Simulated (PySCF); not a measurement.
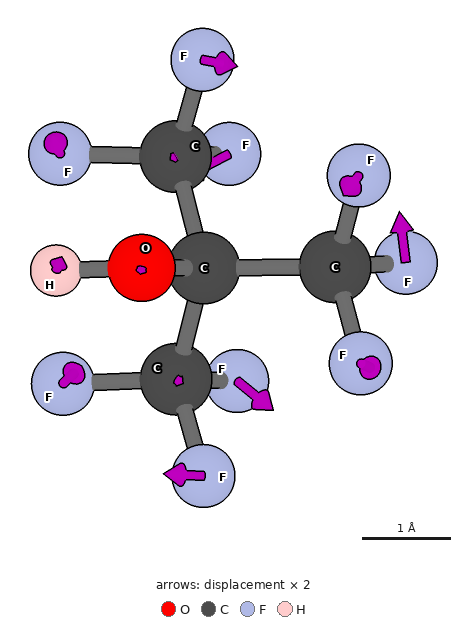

A relaxation of C4HF9O. The starting structure is drawn; purple arrows show the displacements, magnified 2 times. The two geometries are superimposed by the best rigid fit.

The picture is a ball-and-stick view, seen at a tilt.

The start comes from GFN2-xTB. Its atoms were then displaced at random by about 0.01 Å.

Level of theory: PBE0-D3(BJ)/def2-SVP geometry optimisation, gas phase in PySCF 2.14.0, density-fitted response routines. 

Q: Atoms of which element are displaced furthest, and by how much?

A: Fluorine: up to 0.34 Å, against 0.11 Å for hydrogen.

Q: Describe the change and its energy.

A: The largest move after the best rigid fit is that of an F atom, 0.34 Å. Largest moves by element: F 0.34 Å, H 0.11 Å, C 0.06 Å, O 0.05 Å. Among the contacts that change: H–O 0.995 → 0.966 Å, C–F 1.321 → 1.337 Å, C–F 1.337 → 1.326 Å, C–C 1.566 → 1.555 Å. Among the angles between lasting bonds that change: C–O–H 111.1° → 108.7°. The energy falls by 2.40 kcal/mol in 20 geometry steps. Cost: 3.3 min on 2 threads of Intel(R) Xeon(R) 6975P-C, on a shared host.
